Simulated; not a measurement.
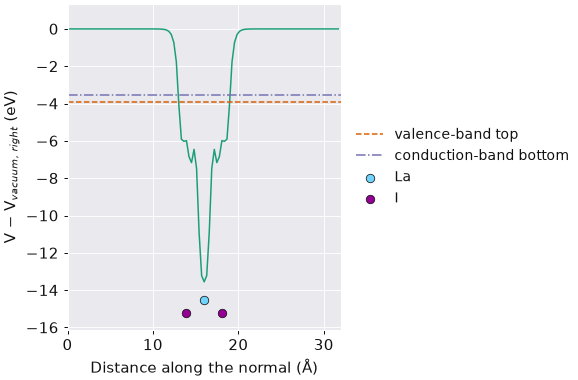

Plane-averaged electrostatic potential energy of an electron across the slab; circles at the bottom mark the heights of the atoms (positions after relaxation).

System: LaI2 (slab), 3 atoms in the cell, 1H type. Starting structure of the relaxation:

```yaml
crystal:
  lattice:
    - [4.45874, 0.00000, 0.00000]
    - [-2.22937, 3.86138, 0.00000]
    - [0.00000, 0.00000, 32.00000]
  atoms:
    - { symbol: La, position: [0.00000, 0.00000, 0.50000] }
    - { symbol: I, position: [0.33333, 0.66667, 0.56408] }
    - { symbol: I, position: [0.33333, 0.66667, 0.43592] }
```

DFT PBE+D3(BJ), scalar-relativistic, plane waves, PAW, spin-polarised, 9×9×1 k mesh, 420 eV cutoff.

Q: What are the ionisation potential and the electron affinity of the slab?

A: From the vacuum level at the right face the ionisation potential is 3.91 eV and the electron affinity 3.56 eV; the left face gives the same. The slab's gap, their difference before rounding, is 0.36 eV. The two vacuum levels agree, so the slab has no net dipole along its normal.

Q: How thick are slab and vacuum?

A: The outermost atoms are 4.3 Å apart, which leaves 27.7 Å of vacuum in a cell 32.0 Å high.

The run may have settled in a state above the lowest, so this need not be the ground state. Spin-orbit coupling is left out, which matters for I.

Run time: the PBE+D3(BJ) cell relaxation behind this (3 atoms in its input) needed 69 s of wall time on 4 threads of Intel Xeon Platinum 8559C (Emerald Rapids), with a peak memory of 1.1 GiB. Launch command: `dft run input.yaml --threads 4 --pin off --max-ram 10240MiB --backend cpu --events-out ev --progress --plain --runs-dir out`. The host was shared, and the program was a development build.
